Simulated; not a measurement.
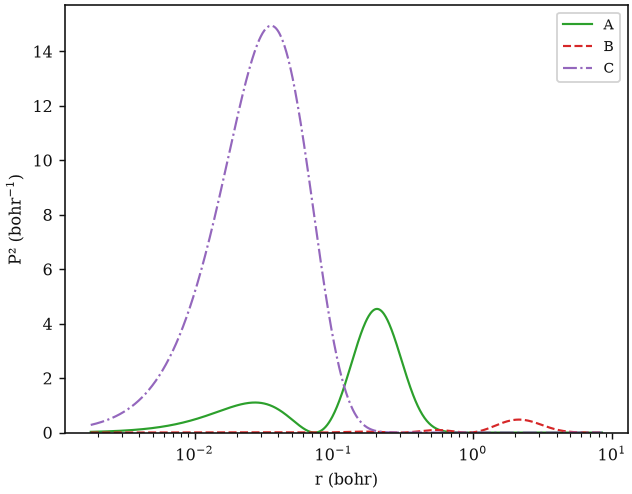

The nickel ion Ni⁺ in the configuration [Ar] 3d8 4s1. Theory: scalar-relativistic Kohn-Sham, r2SCAN, spin-unpolarised, spherical densities, finite nucleus (computed with the in-house radial solver).

The plot shows the radial probability densities P² of 4s, 1s and 2s.

Q: Which curve belongs to which orbital?

Answer: A is 2s; B is 4s; C is 1s. 1s: outer maximum at 0.0354 bohr, ⟨r⟩ = 0.0541 bohr, 0 nodes, eigenvalue −8248 eV; 2s: outer maximum at 0.204 bohr, ⟨r⟩ = 0.244 bohr, 1 node, eigenvalue −1001 eV; 4s: outer maximum at 2.14 bohr, ⟨r⟩ = 2.55 bohr, 3 nodes, eigenvalue −13.1 eV.

Timing: the run behind this took 0.06 s on one thread (processor not recorded).
